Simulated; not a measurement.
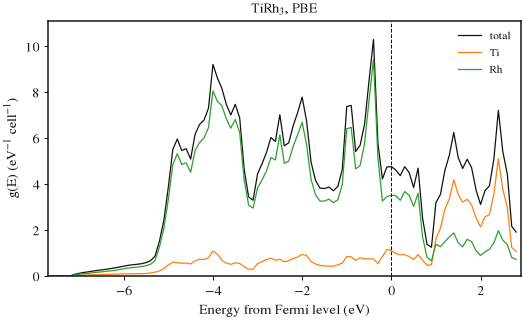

Write a caption that states what the plot shows.

Density of states of TiRh₃, space group P4/mmm (No. 123), 4 atoms in the cell. Computed with an electronic-structure code: DFT PBE, scalar-relativistic, plane waves, PAW, no spin polarisation, 14×14×8 k mesh, 420 eV cutoff. Energies are counted from the Fermi level. The partial curves are projected on Löwdin-orthogonalised atomic shells.

It is a metal. The density of states at the Fermi level is about 4.5 per eV and cell (mean within 0.25 eV), or 1.1 per atom. By projected weight, the states within 0.3 eV of the Fermi level are Rh (80 %) and Ti (20 %).

The structure is an invented one, so it need not be a known or stable phase.

Run time: the PBE single point behind this took 1.9 min of wall time on one thread of Intel Xeon Platinum 8259CL (Skylake/Cascade Lake). Shared host; development build.
